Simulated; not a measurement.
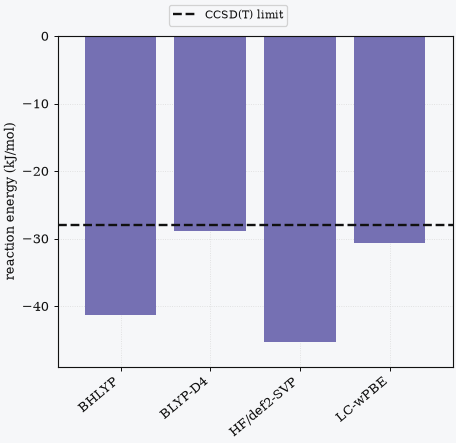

Electronic reaction energy of SiBrF₃ (F[Si](F)(F)Br) + H₂O (O) → SiHOF₃ (O[Si](F)(F)F) + HBr (Br) (SMILES in brackets) at several levels (functionals in def2-TZVPP unless a basis is named), isolated molecules at PBE0-D4 triple-zeta geometries, minima by their frequencies, no zero-point or thermal terms. The line is frozen-core CCSD(T) at the basis limit (MP2 extrapolated from triple and quadruple zeta, plus CCSD(T) less MP2 in a smaller set). No dispersion term is added to BHLYP and LC-wPBE. The distance of HF/def2-SVP to the limit includes basis error. The limit lies 7.7 kJ/mol from CCSD(T)/def2-TZVPP, so the line itself is uncertain by a part of that.

### Which level comes closest to the line (CCSD(T) limit), and which misses most?

Closest BLYP-D4 (−28.9 kJ/mol), against −27.9 kJ/mol; farthest HF/def2-SVP (−45.3 kJ/mol).

### Give the values.

```
        level  kJ/mol  less CCSD(T) limit
        BHLYP   −41.3               −13.4
      BLYP-D4   −28.9                −1.0
  HF/def2-SVP   −45.3               −17.4
      LC-wPBE   −30.7                −2.8
CCSD(T) limit   −27.9                 0.0
```

Note: no scalar relativity up to krypton; outer-core shells are correlated without core-valence functions, which makes the correlated values less sure.
